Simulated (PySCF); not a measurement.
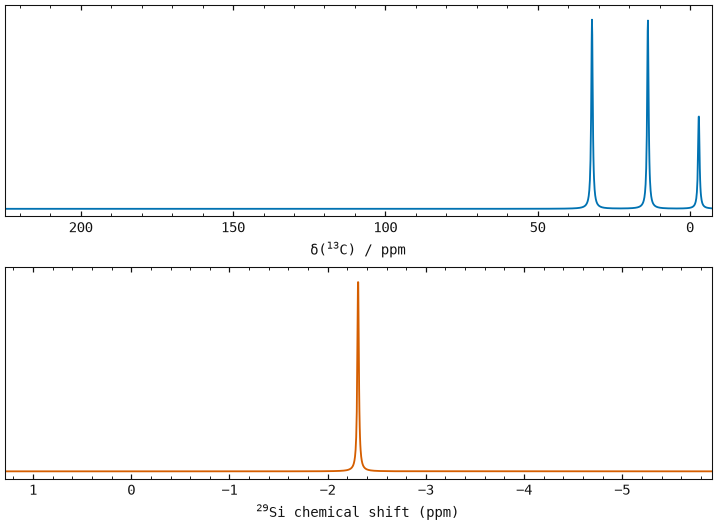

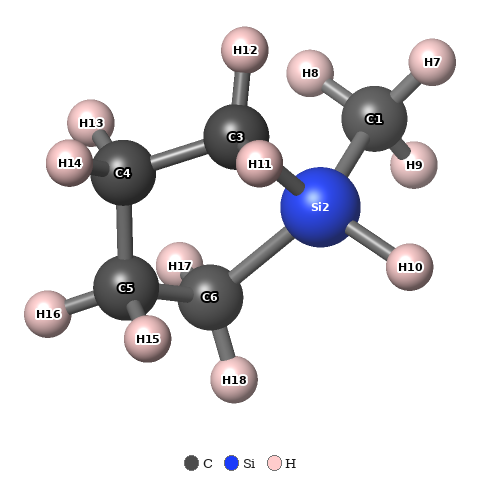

Spectrum and numbered structure of C₅H₁₂Si, SMILES C[SiH]1CCCC1. GIAO shifts, KT3/pcSseg-1 in PySCF 2.14.0, at a PBE0-D3(BJ)/def2-SVP geometry (no frequency check), against TMS for ¹³C and TMS for ²⁹Si computed at the same level. Gas phase, fully decoupled, line heights follow the number of nuclei, widths are arbitrary (no quadrupolar broadening); values of one conformer, averaged over nuclei that symmetry, rotation about single bonds or ring flips exchange, these motions taken as fast; other conformers aren't averaged in.

Q: Assign the ¹³C signals to the numbered atoms.

A:
```csv
δ (ppm),nuclei,atoms
32.2,2,"C4, C5"
13.8,2,"C3, C6"
−2.9,1,C1
```

Q: Where does the ²⁹Si line lie?

A: At −2.3 ppm (Si2).

Run time: the KT3/pcSseg-1 NMR shielding run behind this (18 atoms in its input) took 29 s (wall time) on one thread of Intel Xeon Platinum 8488C, with a peak memory of 0.7 GiB. The host was shared, so the time is rough.
